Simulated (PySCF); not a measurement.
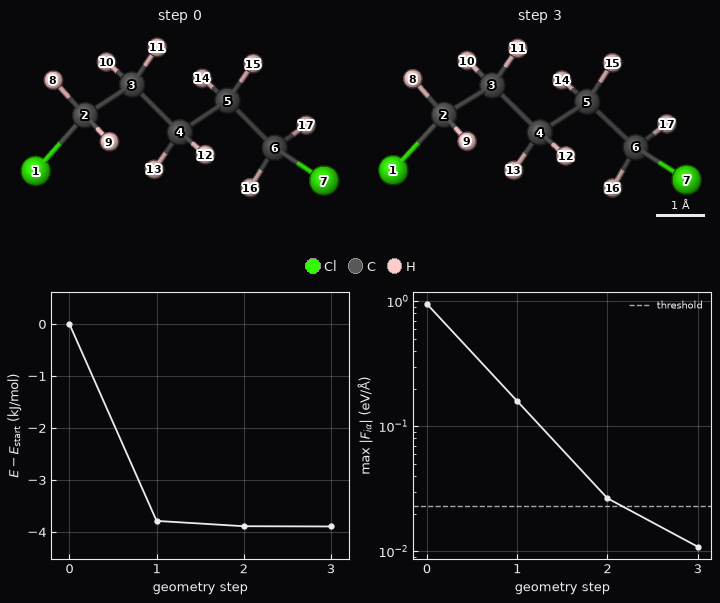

First and last geometry of a relaxation of C5H10Cl2, with the history of the run. The picture is a ball-and-stick view, seen at a tilt.

The start comes from GFN2-xTB.

Level of theory: PBE0-D3(BJ)/def2-SVP geometry optimisation, gas phase (PySCF 2.14.0, density-fitted response routines). 

Question: Did the run converge, and what did it change?

Answer: It converged. The largest moves after the best rigid fit, 0.057 Å, are those of Cl7, H9 and H16. Largest moves by element: H 0.057 Å, Cl 0.057 Å, C 0.027 Å. Some distances before and after: C3–H11 1.093 → 1.105 Å, C2–H8 1.090 → 1.098 Å, C6–Cl7 1.786 → 1.794 Å, C3–C4 1.526 → 1.520 Å. The energy falls by 3.89 kJ/mol in 3 geometry steps. Largest force component: 0.95 eV/Å at the start, 0.011 eV/Å at the end. The run took about 50 core-seconds on a shared host.
